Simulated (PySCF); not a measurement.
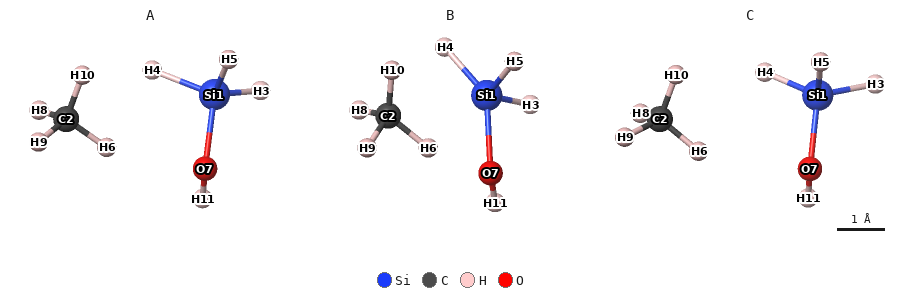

3 geometries from one relaxation of CH₈OSi (started from a transition state, displaced along its imaginary mode), in shuffled order. Style: ball-and-stick. Shown at a tilt.

The calculation used PySCF, RKS PBE0-D4/def2-TZVP, density fitting. 

Order the frames from highest to lowest energy.

Answer. B, A, C. They are steps 0, 5, 32, at +2.142 eV, +0.188 eV relative to the last. The atom that moves furthest after the best rigid fit is H3 (1.07 Å). Largest moves by element: H 1.07 Å, C 0.76 Å, Si 0.76 Å, O 0.63 Å. Among the contacts that change: Si1–C2 2.364 → 3.863 Å, Si1–H6 1.864 → 3.307 Å, H6–O7 1.481 → 2.763 Å, Si1–O7 1.756 → 1.649 Å. Bond angles that change, for instance: H4–Si1–O7 143.1° → 111.8°, H6–C2–H9 91.0° → 109.7°, H3–Si1–O7 93.0° → 111.4°. Groups turn about Si1–O7 by about 20°. After 32 geometry steps the energy has fallen by 2.142 eV.

Time and hardware: a run of the PBE0-D4/def2-TZVP calculation behind this (11 atoms in its input) needed 4.4 min (wall time) on 4 threads of Arm Neoverse V1. The host was shared, so the time is rough.
